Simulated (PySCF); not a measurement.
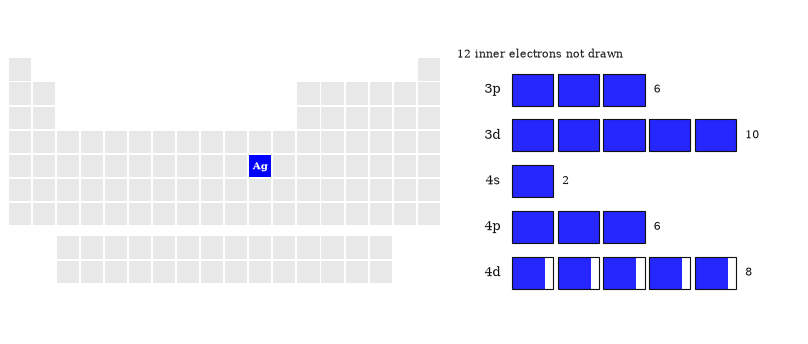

Left, the place of silver in the periodic table; right, the outer shells of the nominal configuration: a box for each of the 2l + 1 orbitals, shaded by the share of the shell that is filled, with the electron count at the right.

## Atomic calculation, with input and output: Ag³⁺

Ag³⁺, configuration 1s2 2s2 2p6 3s2 3p6 3d10 4s2 4p6 4d8, multiplicity 3. Computed at this level: unrestricted r2SCANh, def2-TZVPPD with ECP28, scalar-relativistic core potential (PySCF).

**Input file**
```python
from pyscf import gto, scf, dft, mp, cc
mol = gto.M(atom="Ag 0 0 0", charge=3, spin=2, symmetry="D2h",
            basis="def2-TZVPPD",
            ecp="def2-TZVPPD")
mf = dft.UKS(mol, xc="HYB_MGGA_XC_R2SCANH")
mf.irrep_nelec = {'Ag': (3, 1), 'B1g': (1, 1), 'B2g': (1, 1), 'B3g': (1, 1), 'B1u': (1, 1), 'B2u': (1, 1), 'B3u': (1, 1)}
mf.kernel()
```

The script is an equivalent of what the driver set up; the driver started from orbitals of its own, so the log can be shorter than this script's would be, and it computed the properties (radii, ⟨L²⟩, response) afterwards. It held the occupations shell by shell, which the script's counts by irreducible representation don't always enforce.

**Output (extracts)**
```
damping factor = 0
level_shift factor = 0
DIIS = <class 'pyscf.scf.diis.CDIIS'>
diis_start_cycle = 1
diis_space = 10
diis_damp = 0
SCF conv_tol = 1e-09
SCF conv_tol_grad = None
number electrons alpha = 9  beta = 7
XC functionals = HYB_MGGA_XC_R2SCANH
    M. Bursch, H. Neugebauer, S. Ehlert, and S. Grimme.,  J. Chem. Phys. 156, 134105 (2022)
cycle= 1 E= -144.65515048323  delta_E= -0.00465  |g|= 0.0127  |ddm|= 0.101
cycle= 2 E= -144.65518297432  delta_E= -3.25e-05  |g|= 0.00235  |ddm|= 0.0047
cycle= 3 E= -144.655183831964  delta_E= -8.58e-07  |g|= 0.00138  |ddm|= 0.00191
cycle= 4 E= -144.6551842883  delta_E= -4.56e-07  |g|= 4.03e-05  |ddm|= 0.00078
cycle= 5 E= -144.655184288981  delta_E= -6.81e-10  |g|= 2.48e-06  |ddm|= 3.65e-05
converged SCF energy = -144.655184288981  <S^2> = 2.0014916  2S+1 = 3.0009943
```

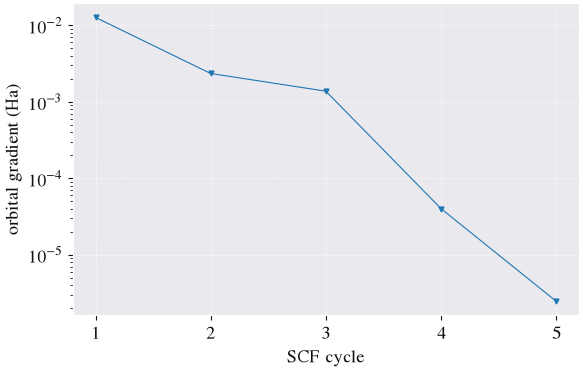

Convergence: orbital gradient against the SCF cycle. The residual falls at every step. It goes from 0.013 to 2.5×10⁻⁶ in 5 steps.

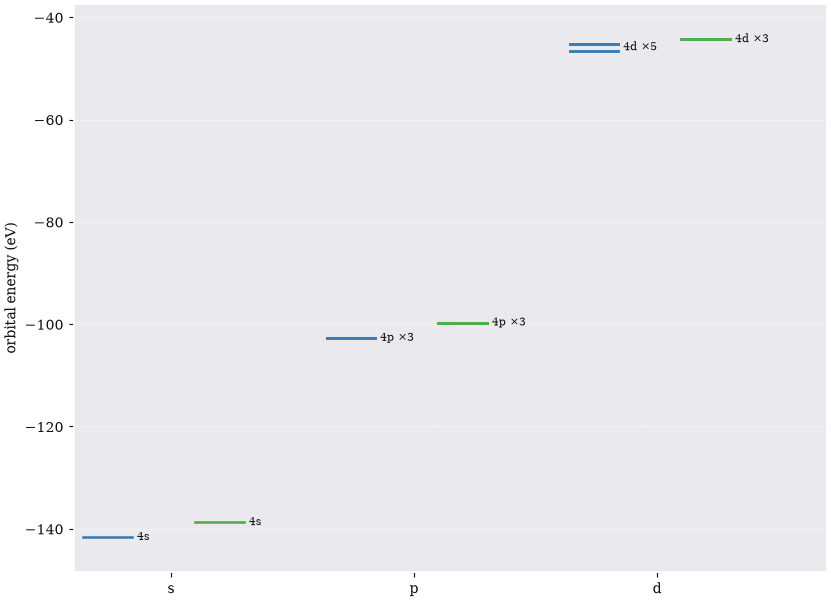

Orbital energies of the mean field, from the top down to −141.6 eV, by angular momentum, α spin at the left of each column and β at the right; ×n counts the orbitals under one label. The highest filled orbital is 4d β at −44.3 eV, the lowest empty one d β at −40.2 eV.

**Key numbers**

- outcome: converged
- total energy (valence electrons, under a core potential): −144.655184 hartree
- ⟨S²⟩: 2.001
- ⟨L²⟩: 12.02
- SCF iterations: 5
- hardware: 1 CPU thread, shared host
- CPU time: 1.2 s (integrals apart)
